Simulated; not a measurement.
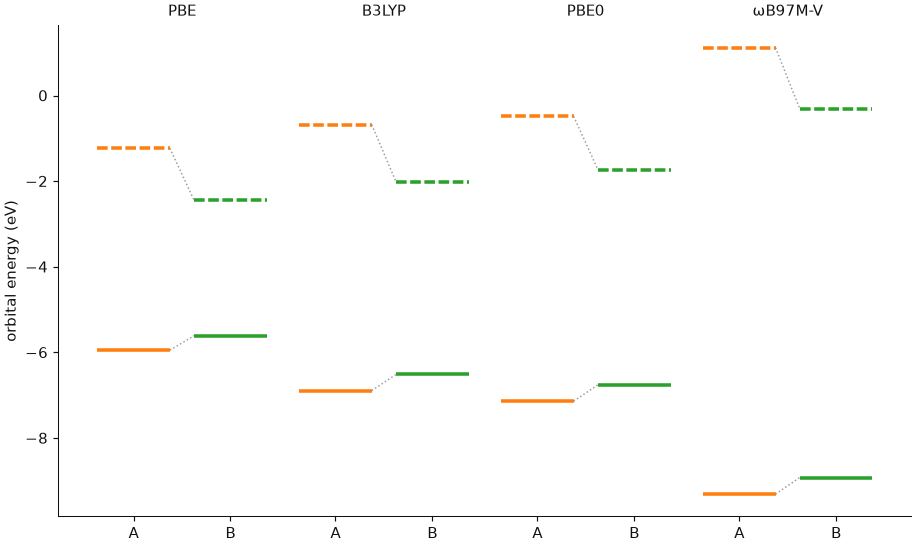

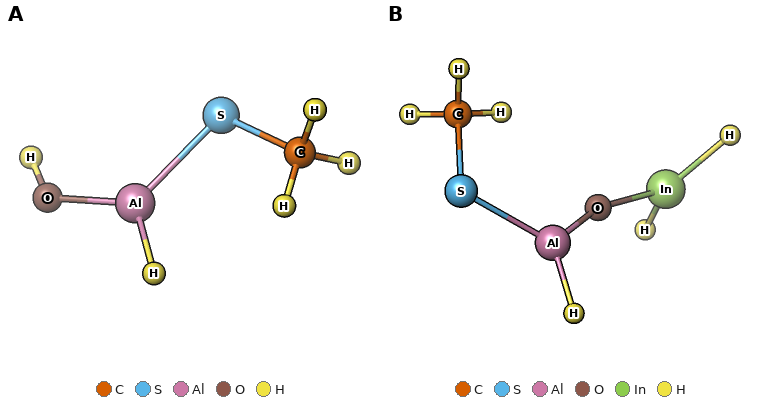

One change: A, CH₅AlOS (SMILES C[S][AlH][OH]), becomes B, CH₆AlInOS (SMILES C[S][AlH][O][InH2]). H on O is replaced by InH₂. HOMO (solid) and LUMO (dashed) computed in def2-TZVPP at PBE0-D4/def2-TZVP geometries, both minima by their frequencies, gas phase. Empty levels above zero depend strongly on the basis.

What does the change do to HOMO and LUMO?

Answer. PBE: the HOMO rises by 0.34 eV, the LUMO falls by 1.22 eV, and the separation goes from 4.72 to 3.16 eV. B3LYP: the HOMO rises by 0.38 eV, the LUMO falls by 1.33 eV, and the separation goes from 6.21 to 4.50 eV. PBE0: the HOMO rises by 0.38 eV, the LUMO falls by 1.24 eV, and the separation goes from 6.65 to 5.03 eV. ωB97M-V: the HOMO rises by 0.39 eV, the LUMO falls by 1.43 eV, and the separation goes from 10.43 to 8.61 eV.

Do the functionals agree on the effect?

Answer. They agree on the direction for both levels; the HOMO shift lies between 0.34 and 0.39 eV and the LUMO shift between −1.43 and −1.22 eV, while the separations themselves differ by up to 5.7 eV between functionals.

Known limits of this run: core potentials past krypton; spin-orbit coupling is left out, and with In it can shift these values; one conformer of each flexible molecule.
